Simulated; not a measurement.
# Relaxation around N on the S site in MgS

N on the S site in MgS, a crystal with space group F4̄3m: charge state −1, in a supercell of 32 atoms. The atoms were relaxed with PBEsol.

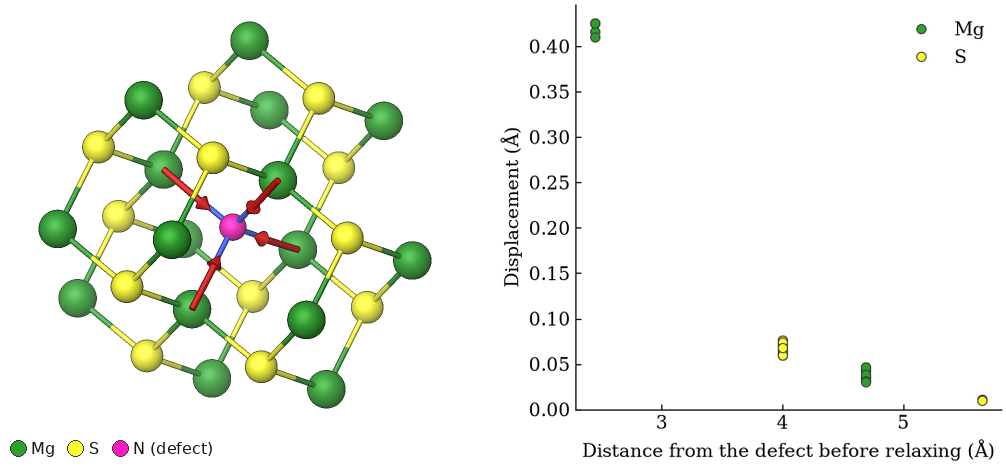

Left: the surroundings of the defect before relaxing, with arrows 4 times as long as the displacements. Right: how far each other atom moves.

The nearest neighbours of the N atom are four Mg. Their distance from it shrinks from 2.45 to 2.03 Å on average. The largest displacement of another atom is 0.43 Å; beyond 4.9 Å, half the shortest distance between a defect and its periodic image, no atom moves by more than 0.02 Å.

Run time: 11 s on 4 threads of Arm Neoverse V2, shared host (relaxation of atoms, PBEsol, Mg16S15N, 32 atoms, charge -1, k-mesh 1×1×1, cutoff 420 eV).
